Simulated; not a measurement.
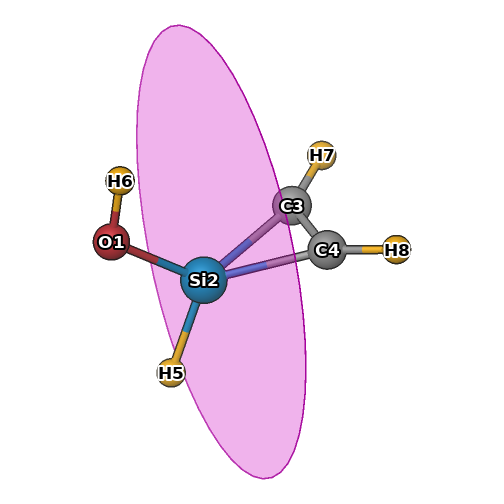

A disc through the centre of mass is drawn in. Depth is shown by fading: the farther an atom, the more it takes the colour of the background. The computed structure is the end point of a PBE-D4/def2-SVP optimisation. No frequency run is at hand to confirm it as a minimum.

> Is the plane of the disc a mirror plane of the structure?

No. The point group is Cs, with 1 mirror plane, and this plane isn't one of its mirror planes.

Cost: the calculation behind this (8 atoms in its input) took 43 s of wall time on 2 threads of Arm Neoverse V2. The host was shared, so the time is rough. The program was a development build.
